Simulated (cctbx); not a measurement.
# Bonding in the diffraction of Ta₂N

Ta₂N in the trigonal space group P3̄m1; a = 3.122 Å and c = 4.856 Å. Static structure factors of the conventional cell, from a density by PBE in GPAW (a 550 eV cutoff and 7 × 7 × 4 k-points), are set against those of free spherical atoms at the same places. The cell and the atoms were relaxed with PBE first. The right panel gives the relative changes of the structure factors for X-rays and for electrons, without the weakest reflections.

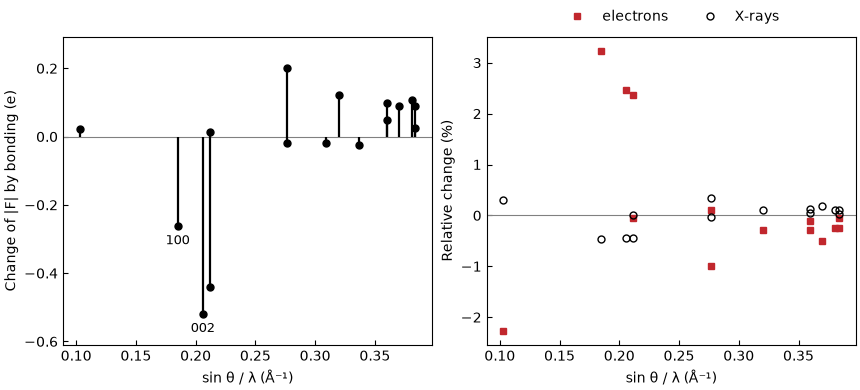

Among the reflections shown the largest change is on 002: |F| goes from 117.88 to 117.36 e, a change of −0.4 %. Past 0.28 Å⁻¹ no reflection shown changes by more than 0.21 e. Bonding rearranges the outer electrons, which are spread out and therefore scatter to small angles alone. Electrons feel the nuclei and the electrons together, and at low angles the two nearly cancel, so the same change of density weighs more: for electrons the structure factor of 100 changes by 3.2 %, for X-rays by −0.5 %.

| reflection | d (Å) | free atoms (e) | crystal (e) | change (e) |
| --- | --- | --- | --- | --- |
| 001 | 4.856 | 6.78 | 6.80 | 0.021 |
| 100 | 2.704 | 57.88 | 57.62 | −0.263 |
| 002 | 2.428 | 117.88 | 117.36 | −0.520 |
| 101 | 2.362 | 101.18 | 100.74 | −0.441 |
| 1 0 −1 | 2.362 | 109.31 | 109.32 | 0.013 |
| 102 | 1.806 | 58.79 | 58.77 | −0.020 |
| 1 0 −2 | 1.806 | 60.70 | 60.91 | 0.202 |
| 003 | 1.619 | 1.54 | 1.52 | −0.020 |

The structure is taken as given: this run doesn't tell whether it is the form that the compound takes at room conditions.

Unless a measurement is named, the values are calculated.

Measured cost of this study's runs, whether or not they are used above (Ta2N), on shared hosts:

| program | run | level | atoms | k-mesh | cutoff | hardware | wall time |
| --- | --- | --- | --- | --- | --- | --- | --- |
| GPAW | SCF and density | PBE | 3 | 7×7×4 | 550 eV | 4 MPI ranks of Arm Neoverse V1 | 9.4 s |
| cctbx | structure factors | – | – | – | – | 1 thread of Arm Neoverse V1 | 0.32 s |

Each time is that of one step. Some steps read the files of earlier runs, which need not all be listed here.
